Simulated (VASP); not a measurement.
**Barium: structure and properties in VASP**

What structure does Barium take at this level, and what are its properties? The steps: full relaxation (rev-vdW-DF2), second relaxation, single point with fields (rev-vdW-DF2), bands along the symmetry lines (rev-vdW-DF2), total and projected DOS (rev-vdW-DF2) and independent-particle dielectric function (rev-vdW-DF2). Left out of this account: 1 further run (phonons: it ended without a result to show). The start is a cell from a database of measured crystal structures.

Program: VASP 6.6.1. Level of theory: rev-vdW-DF2; plane waves and PAW (Ba_sv). Results are calculated unless marked as measured.

## 1. The structure

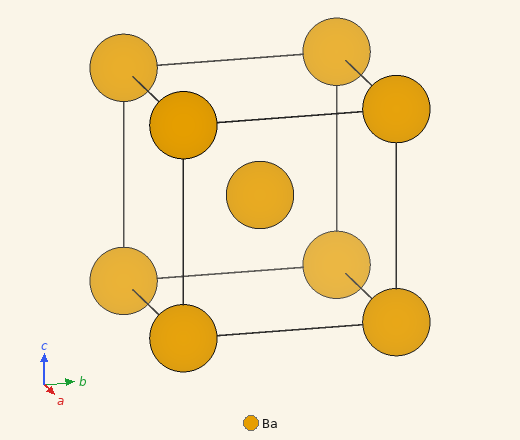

The cell as given, slightly off an axis (barium orange). This picture shows the conventional cell, with its axes. Some periodic images of atoms are drawn too.

## 2. Full relaxation (rev-vdW-DF2)

The start need not lie at this functional's minimum. ISIF = 3 frees volume, shape and positions, and EDIFFG sets the threshold on forces and stress at which the search stops. rev-vdW-DF2 revises the exchange of vdW-DF2 for solids. LUSE_VDW switches on a nonlocal correlation term for dispersion.

The input, INCAR:

```
SYSTEM = Ba
PREC = Accurate
ENCUT = 400
EDIFF = 1E-06
NELM = 100
ISMEAR = 1
SIGMA = 0.2
LREAL = .FALSE.
ALGO = Normal
GGA = MK
AGGAC = 0
LUSE_VDW = .TRUE.
PARAM1 = 0.1234
PARAM2 = 0.711357
ZAB_VDW = -1.8867
LASPH = .TRUE.
NBANDS = 11
LORBIT = 11
LWAVE = .FALSE.
LCHARG = .FALSE.
KPAR = 2
IBRION = 2
NSW = 60
ISIF = 3
EDIFFG = -0.01
```

The input, POSCAR:

```
Ba
1.0
   -2.5125000000      2.5125000000      2.5125000000
    2.5125000000     -2.5125000000      2.5125000000
    2.5125000000      2.5125000000     -2.5125000000
Ba
1
Direct
    0.0000000000      0.0000000000      0.0000000000
```

The input, KPOINTS:

```
Automatic mesh
0
Gamma
6 6 6
0 0 0
```

PAW data sets: Ba_sv (PBE family, release 64).

Command:

```sh
$ mpirun -np 2 vasp_std
```

The log of the run:

```text
[banner, memory and clock lines left out]
running    2 mpi-ranks, on    1 nodes
 distrk:  each k-point on    1 cores,    2 groups
 distr:  one band on    1 cores,    1 groups

 POSCAR found type information on POSCAR Ba
 POSCAR found :  1 types and       1 ions
|                                                                             |
|               ----> ADVICE to this user running VASP <----                  |
|                                                                             |
|     You have switched on vdW-DFT.                                           |
|     This routine was written and supplied by Jiri Klimes. We recommend      |
|     that you carefully read and cite the following publications:            |
|       J. Klimes, D.R. Bowler, A. Michelides                                 |
|          J. Phys.: Cond Matt. 22 022201 (2010)                              |
|       J. Klimes, D.R. Bowler, A. Michelides                                 |
|          Phys. Rev. B. 83, 195131 (2011)                                    |
|     and references therein.                                                 |
|                                                                             |

|                                                                             |
|               ----> ADVICE to this user running VASP <----                  |
|                                                                             |
|     You enforced a specific xc type in the INCAR file but a different       |
|     [... a line on the potential file left out ...]
|     I HOPE YOU KNOW WHAT YOU ARE DOING!                                     |
|                                                                             |

 LDA part: xc-table for (Slater+PW92), standard interpolation
 POSCAR, INCAR and KPOINTS ok, starting setup
 FFT: planning ... GRIDC
 FFT: planning ... GRID_SOFT
 FFT: planning ... GRID
 WAVECAR not read
 entering main loop
       N       E                     dE             d eps       ncg     rms          rms(c)
DAV:   1     0.481447238460E+02    0.48145E+02   -0.37451E+03   352   0.607E+02
DAV:   2     0.201697711626E+01   -0.46128E+02   -0.45052E+02   443   0.130E+02
DAV:   3     0.899071514419E-01   -0.19271E+01   -0.19162E+01   422   0.267E+01
DAV:   4     0.220638109281E-01   -0.67843E-01   -0.67733E-01   466   0.515E+00
DAV:   5     0.197855962368E-01   -0.22782E-02   -0.22778E-02   463   0.694E-01    0.165E+00
DAV:   6     0.181877567912E-01   -0.15978E-02   -0.32688E-03   431   0.524E-01    0.992E-01
DAV:   7     0.149290912990E-01   -0.32587E-02   -0.90171E-03   388   0.930E-01    0.560E-02
DAV:   8     0.145531328400E-01   -0.37596E-03   -0.61796E-04   441   0.188E-01    0.361E-02
DAV:   9     0.145501725143E-01   -0.29603E-05   -0.14706E-05   428   0.272E-02    0.657E-03
DAV:  10     0.145492018520E-01   -0.97066E-06   -0.78475E-06   428   0.168E-02
   1 F= 0.14549202E-01 E0= 0.16022580E-01  d E =0.145492E-01
 curvature:   0.00 expect dE= 0.000E+00 dE for cont linesearch  0.000E+00
 trial: gam= 0.00000 g(F)=  0.792E-63 g(S)=  0.531E-02 ort = 0.000E+00 (trialstep = 0.100E+01)
 search vector abs. value=  0.531E-02
 bond charge predicted
       N       E                     dE             d eps       ncg     rms          rms(c)
DAV:   1    -0.344224164645E-01   -0.48973E-01   -0.12933E+00   391   0.786E+00    0.932E-01
DAV:   2     0.366726450466E-03    0.34789E-01   -0.69429E-02   379   0.209E+00    0.447E-01
DAV:   3     0.112124953644E-01    0.10846E-01   -0.57391E-02   497   0.141E+00    0.134E-01
DAV:   4     0.109880126793E-01   -0.22448E-03   -0.87310E-04   376   0.206E-01    0.861E-02
DAV:   5     0.105620884983E-01   -0.42592E-03   -0.25515E-04   501   0.878E-02    0.207E-02
DAV:   6     0.105509694004E-01   -0.11119E-04   -0.13267E-05   484   0.250E-02    0.551E-03
DAV:   7     0.105513623462E-01    0.39295E-06   -0.24182E-06   352   0.143E-02
   2 F= 0.10551362E-01 E0= 0.12486109E-01  d E =-.399784E-02
 trial-energy change:   -0.003998  1 .order   -0.003961   -0.005308   -0.002615
 step:   1.8443(harm=  1.9711)  dis= 0.00000  next Energy=     0.009426 (dE=-0.512E-02)
 bond charge predicted
       N       E                     dE             d eps       ncg     rms          rms(c)
DAV:   1    -0.232806843848E-01   -0.33832E-01   -0.93552E-01   391   0.669E+00    0.795E-01
DAV:   2     0.193142409603E-02    0.25212E-01   -0.50557E-02   379   0.178E+00    0.381E-01
DAV:   3     0.977722910318E-02    0.78458E-02   -0.41458E-02   500   0.120E+00    0.115E-01
DAV:   4     0.961557010055E-02   -0.16166E-03   -0.62095E-04   376   0.175E-01    0.742E-02
DAV:   5     0.930471992456E-02   -0.31085E-03   -0.18303E-04   498   0.747E-02    0.183E-02
DAV:   6     0.929564001081E-02   -0.90799E-05   -0.98397E-06   475   0.216E-02    0.495E-03
DAV:   7     0.929605615306E-02    0.41614E-06   -0.17660E-06   308   0.125E-02
   3 F= 0.92960562E-02 E0= 0.11584365E-01  d E =-.525315E-02
 curvature:  -0.97 expect dE=-0.133E-04 dE for cont linesearch -0.133E-04
 trial: gam=-0.04823 g(F)=  0.235E-63 g(S)=  0.137E-04 ort = 0.270E-03 (trialstep = 0.117E+01)
 search vector abs. value=  0.355E-07
 reached required accuracy - stopping structural energy minimisation
```

It took 63 s on 2 MPI ranks of Intel Xeon Platinum 8375C at 2.90GHz (Ice Lake), shared host; peak memory 0.61 GiB; 2.1 min of CPU time.

Lines that name or quote the potential files are left out of all logs, and their timing lines are given in words.

From OUTCAR (step 2):

```text
ion  position               nearest neighbor table
   1  0.000  0.000  0.000-

  LATTYP: Found a body centered cubic cell.
 ALAT       =     5.0250000000

 Subroutine GETGRP returns: Found 48 space group operations
 (whereof 48 operations were pure point group operations)

The static configuration has the point symmetry O_h .

 Found     16 irreducible k-points:

   k-points           NKPTS =     16   k-points in BZ     NKDIM =     16   number of bands    NBANDS=     11

   dimension x,y,z NGX =    28 NGY =   28 NGZ =   28
   dimension x,y,z NGXF=    56 NGYF=   56 NGZF=   56

   ENCUT  =  400.0 eV  29.40 Ry    5.42 a.u.   7.10  7.10  7.10*2*pi/ulx,y,z

   NELECT =      10.0000    total number of electrons

 k-points in reciprocal lattice and weights: Automatic mesh
   0.00000000  0.00000000  0.00000000       0.005
   0.16666667  0.00000000  0.00000000       0.056
   0.33333333  0.00000000  0.00000000       0.056
   0.50000000  0.00000000  0.00000000       0.028
   0.16666667  0.16666667  0.00000000       0.111
   0.33333333  0.16666667  0.00000000       0.222
   0.33333333  0.33333333  0.00000000       0.037
   0.16666667  0.16666667  0.16666667       0.037
   0.33333333  0.16666667  0.16666667       0.056
[...]
0.50000000  0.50000000  0.33333333       0.056
   0.50000000  0.50000000  0.50000000       0.005

 average (electrostatic) potential at core
       1 -39.0822

 E-fermi :   1.7522

 k-point     1 :       0.0000    0.0000    0.0000
  band No.  band energies     occupation
      1     -27.1001      2.00000
      2     -12.0008      2.00000
      3     -12.0008      2.00000
      4     -12.0008      2.00000
      5      -1.0510      2.00000
      6       3.5937     -0.00000
      7       3.5937     -0.00000
      8       3.5937     -0.00000
      9       5.0378     -0.00000
     10       5.0378     -0.00000
    ...

 k-point     2 :       0.1667    0.0000    0.0000
  band No.  band energies     occupation
      1     -27.0870      2.00000
      2     -12.1426      2.00000
      3     -12.0442      2.00000
      4     -12.0018      2.00000
      5      -0.5292      2.00000
      6       3.2100     -0.00000
      7       3.2766     -0.00000
      8       4.1456     -0.00000
      9       4.6908     -0.00000
     10       5.0312     -0.00000
    ...

 k-point     3 :       0.3333    0.0000    0.0000
  band No.  band energies     occupation
      1     -27.0607      2.00000
      2     -12.4080      2.00000
      3     -12.1290      2.00000
      4     -12.0041      2.00000
      5       0.4986      2.00000
      6       2.6355     -0.00000
      7       2.7525     -0.00000
      8       4.9909     -0.00000
      9       5.2675     -0.00000
     10       5.6723     -0.00000
    ...

Total vdW correction in eV:      1.4460633

  Total       -0.0097299     -0.0097299     -0.0097299     -0.0000000     -0.0000000     -0.0000000
  in kB       -0.2587208     -0.2587208     -0.2587208     -0.0000000     -0.0000000     -0.0000000
  external PRESSURE =      -0.2587208 kB  Pullay stress =       0.0000000 kB

  energy-cutoff  :      400.00
  volume of cell :       60.25
      direct lattice vectors                 reciprocal lattice vectors
    -2.469690970  2.469690970  2.469690970     0.000000000  0.202454480  0.202454480
     2.469690970 -2.469690970  2.469690970     0.202454480  0.000000000  0.202454480
     2.469690970  2.469690970 -2.469690970     0.202454480  0.202454480  0.000000000

 POSITION                                       TOTAL-FORCE (eV/Angst)
 -----------------------------------------------------------------------------------
      0.00000      0.00000      0.00000         0.000000      0.000000     -0.000000
 -----------------------------------------------------------------------------------
    total drift:                                0.000000     -0.000000      0.000000

  FREE ENERGIE OF THE ION-ELECTRON SYSTEM (eV)
  ---------------------------------------------------
  free  energy   TOTEN  =         0.0092960562 eV

  energy  without entropy=        0.0161609824  energy(sigma->0) =        0.01158436

Total vdW correction in eV:      1.4460547

 reached required accuracy - stopping structural energy minimisation

 total charge
# of ion       s       p       d       tot
------------------------------------------
    1        2.072   5.535   0.291   7.898

[... 3 further parts left out ...]
```

CONTCAR:

```
Ba
   1.00000000000000
    -2.4696909695249212    2.4696909695249212    2.4696909695249207
     2.4696909695249212   -2.4696909695249212    2.4696909695249207
     2.4696909695249212    2.4696909695249212   -2.4696909695249207
  Ba
     1
Direct
     0.0000000000000000    0.0000000000000000    0.0000000000000000
```

The k-mesh is coarse for a metal. Harder data sets than Ba_sv exist (the GW ones), and pressures, volumes and forces can shift noticeably with them. The PAW data sets were made with PBE, which is usual practice but a small mismatch for other functionals. The run keeps the 48 symmetry operations of its start, so it cannot find a distortion of lower symmetry.

Relaxation path:

```
step  energy less that of the first step (eV)  largest force (eV/Å)  pressure (GPa)  volume (Å³)
   1                                   0.0000                0.0000           -0.48        63.44
   2                                  -0.0040                0.0000           -0.24        61.70
   3                                  -0.0053                0.0000           -0.03        60.25
```

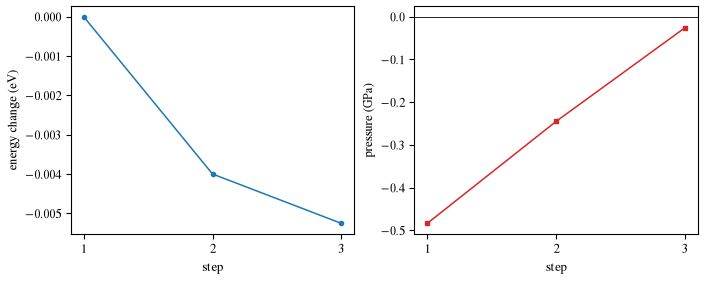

Energy and pressure along the relaxation.

```
conventional cell, symmetrised  before  after  change
                         a (Å)   5.025  4.939  -1.7 %
                         b (Å)   5.025  4.939  -1.7 %
                         c (Å)   5.025  4.939  -1.7 %
              volume (Å³/atom)   63.44  60.25  -5.0 %
```

The relaxed structure:

```
Ba
1.0
    -2.46969    2.46969    2.46969
     2.46969   -2.46969    2.46969
     2.46969    2.46969   -2.46969
Ba
1
Direct
  0.00000 0.00000 0.00000
```

Numbers from this step:

| Quantity | Value |
| --- | --- |
| electrons | 10 |
| bands | 11 |
| irreducible k-points | 16 |
| symmetry operations | 48 |
| free energy (TOTEN) | 0.009296 eV |
| energy at zero smearing | 0.01158 eV |
| Fermi energy | 1.752 eV |
| pressure | -0.02587 GPa |
| metallic | yes |
| SCF cycles over all ionic steps | 24 |

It ends with forces that vanish by symmetry and a pressure of -0.03 GPa. The volume lies -5.0 % from that of the database's start, which holds the thermal and zero-point expansion of its experiment.

## 3. Second relaxation

The basis stayed that of the start cell while the cell moved. A rerun from the cell reached resets it; the error of the finite cutoff stays.

INCAR is that of step 2.

The input, POSCAR:

```
Ba
1.0
   -2.4696909695      2.4696909695      2.4696909695
    2.4696909695     -2.4696909695      2.4696909695
    2.4696909695      2.4696909695     -2.4696909695
Ba
1
Direct
    0.0000000000      0.0000000000      0.0000000000
```

KPOINTS is that of step 2.

Command:

```sh
$ mpirun -np 2 vasp_std
```

The log of the run:

```text
[banner, memory and clock lines left out]
running    2 mpi-ranks, on    1 nodes
 distrk:  each k-point on    1 cores,    2 groups
 distr:  one band on    1 cores,    1 groups

 POSCAR found type information on POSCAR Ba
 POSCAR found :  1 types and       1 ions
 [... a notice as in an earlier step ...]

 [... a notice as in an earlier step ...]

 LDA part: xc-table for (Slater+PW92), standard interpolation
 POSCAR, INCAR and KPOINTS ok, starting setup
 FFT: planning ... GRIDC
 FFT: planning ... GRID_SOFT
 FFT: planning ... GRID
 WAVECAR not read
 entering main loop
       N       E                     dE             d eps       ncg     rms          rms(c)
DAV:   1     0.452799407177E+02    0.45280E+02   -0.37184E+03   352   0.612E+02
DAV:   2     0.190374623277E+01   -0.43376E+02   -0.42070E+02   415   0.124E+02
DAV:   3     0.591546214814E-01   -0.18446E+01   -0.18351E+01   448   0.261E+01
DAV:   4     0.146240190977E-01   -0.44531E-01   -0.44436E-01   439   0.359E+00
DAV:   5     0.131619121056E-01   -0.14621E-02   -0.14620E-02   483   0.502E-01    0.175E+00
DAV:   6     0.124533843417E-01   -0.70853E-03   -0.31517E-03   415   0.531E-01    0.105E+00
DAV:   7     0.981603900755E-02   -0.26373E-02   -0.89682E-03   400   0.937E-01    0.568E-02
DAV:   8     0.943080781417E-02   -0.38523E-03   -0.59574E-04   447   0.181E-01    0.360E-02
DAV:   9     0.943308853334E-02    0.22807E-05   -0.13477E-05   475   0.284E-02    0.596E-03
DAV:  10     0.943227712764E-02   -0.81141E-06   -0.51652E-06   419   0.157E-02
   1 F= 0.94322771E-02 E0= 0.11719733E-01  d E =0.943228E-02
 curvature:   0.00 expect dE= 0.000E+00 dE for cont linesearch  0.000E+00
 trial: gam= 0.00000 g(F)=  0.117E-63 g(S)=  0.116E-04 ort = 0.000E+00 (trialstep = 0.100E+01)
 search vector abs. value=  0.116E-04
 reached required accuracy - stopping structural energy minimisation
```

Run time: 21 s. Hardware: 2 MPI ranks; peak memory 0.6 GiB; 39 s of CPU time.

From OUTCAR (step 3):

```text
  LATTYP: Found a body centered cubic cell.
 ALAT       =     4.9393819390

The static configuration has the point symmetry O_h .

 Found     16 irreducible k-points:

   ENCUT  =  400.0 eV  29.40 Ry    5.42 a.u.   6.98  6.98  6.98*2*pi/ulx,y,z

   NELECT =      10.0000    total number of electrons

 E-fermi :   1.7523

 k-point     1 :       0.0000    0.0000    0.0000
  band No.  band energies     occupation
      1     -27.0999      2.00000
      2     -12.0003      2.00000
      3     -12.0003      2.00000
      4     -12.0003      2.00000
      5      -1.0513      2.00000
      6       3.5938     -0.00000
      7       3.5938     -0.00000
      8       3.5938     -0.00000
      9       5.0381     -0.00000
     10       5.0381     -0.00000
    ...

 k-point     2 :       0.1667    0.0000    0.0000
  band No.  band energies     occupation
      1     -27.0869      2.00000
      2     -12.1422      2.00000
      3     -12.0438      2.00000
      4     -12.0014      2.00000
      5      -0.5295      2.00000
      6       3.2100     -0.00000
      7       3.2766     -0.00000
      8       4.1457     -0.00000
      9       4.6910     -0.00000
     10       5.0314     -0.00000
    ...

Total vdW correction in eV:      1.4460682

  Total       -0.0089561     -0.0089561     -0.0089561      0.0000000     -0.0000000     -0.0000000
  in kB       -0.2381441     -0.2381441     -0.2381441      0.0000000     -0.0000000     -0.0000000
  external PRESSURE =      -0.2381441 kB  Pullay stress =       0.0000000 kB

 POSITION                                       TOTAL-FORCE (eV/Angst)
 -----------------------------------------------------------------------------------
      0.00000      0.00000      0.00000        -0.000000      0.000000      0.000000
 -----------------------------------------------------------------------------------
    total drift:                               -0.000000     -0.000000     -0.000000

  FREE ENERGIE OF THE ION-ELECTRON SYSTEM (eV)
  ---------------------------------------------------
  free  energy   TOTEN  =         0.0094322771 eV

  energy  without entropy=        0.0162946439  energy(sigma->0) =        0.01171973

Total vdW correction in eV:      1.4460793

[... 8 parts as in an earlier step ...]

[... 5 further parts left out ...]
```

Little changed from the start: no atom moved by 0.005 Å and no cell edge by 0.1 %.

Numbers from this step:

```yaml
free_energy_toten: 0.009432 eV
energy_at_zero_smearing: 0.01172 eV
pressure: -0.02381 GPa
scf_cycles_over_all_ionic_steps: 10
```

It ends with forces that vanish by symmetry and a pressure of -0.02 GPa. The volume moved by under 0.01 %: the run met its threshold at the first step.

(Part 1 of 3 ends here.)

[Lines on the potential files, build, host, timing and source positions are cut from VASP's logs without a mark.]

[Logs are printed without paths, hosts, clocks, repeated set-up lines and the standing remarks that a program may print on its own settings, such as how far it seeks lower states.]

[Hosts, paths, dates, database ids (printed as entryN), source tags and the programs' standing remarks are cut or masked in the printed files.]

[A measured line is paired with the nearest computed mode of its activity, which favours agreement.]

[In band tables of VASP the shares of atoms and orbitals are scaled to a sum of 1 inside the atoms' spheres.]
